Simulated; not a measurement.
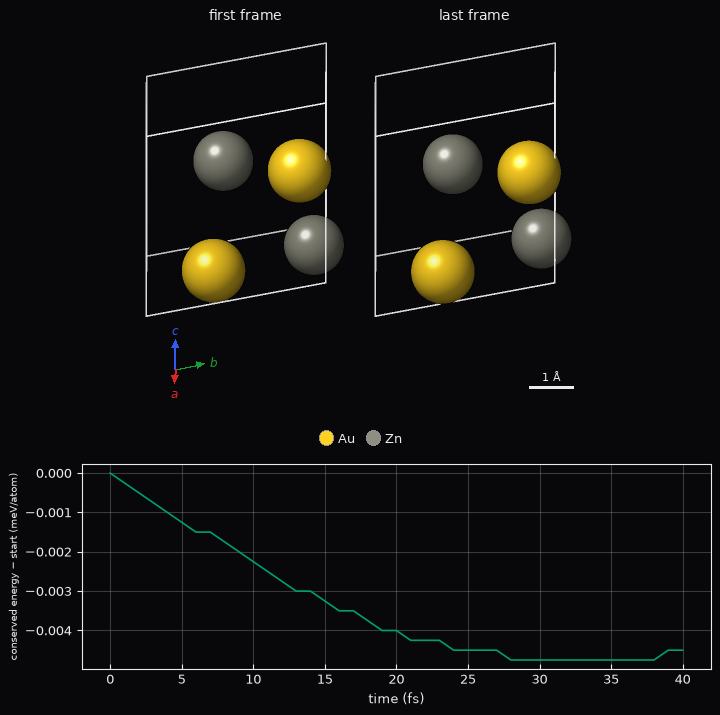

First-principles dynamics of an amorphous cell of composition ZnAu (4 atoms in the cell), 40 fs long. A spheres-only model of the simulation cell, seen from a free direction.

Theory: DFT, PAW plane waves, PBE. Run with plane-wave cutoff 420 eV; k-point mesh 4 × 4 × 4; cold smearing 0.15 eV; Nosé-Hoover thermostat (NVT); set temperature 100 K; time step 1 fs.

> How well is the energy conserved, and can the run be trusted?

The conserved quantity stays between −0.0047 and 0 meV per atom of its start. A straight-line fit has a slope that amounts to −0.0047 meV per atom over 40 fs (under 0.1 % of the mean kinetic energy), and the ripple about it is under 0.1 % of the kinetic energy's fluctuation. With a drift under 2 % and a ripple under 7 %, the integration is accurate. The mean temperature in the second half is 399 K (standard deviation 29 K). That is above the set 100 K, because the structure releases potential energy faster than the thermostat removes it. The potential energy is still drifting at the end, so the run hasn't reached equilibrium. The potential energy in the second half lies on average 33.1 meV per atom below the first frame. The first frame is far from relaxed (forces up to 1.0 eV/Å), so much of the motion is the structure settling.

Limits of the set-up: the k-point mesh is coarse for a cell with partly filled bands; the periodic images lie only 3.7 Å apart, so the values are limited by the cell's size.

The run behind this (4 atoms in its input) took 84 s on 2 threads of Arm Neoverse V1. Launch command: `dft run input.yaml --threads 2 --pin off --max-ram 2560MiB --backend cpu --events-out ev --progress --plain --runs-dir out`. The host was shared with other jobs. The program was a development build.
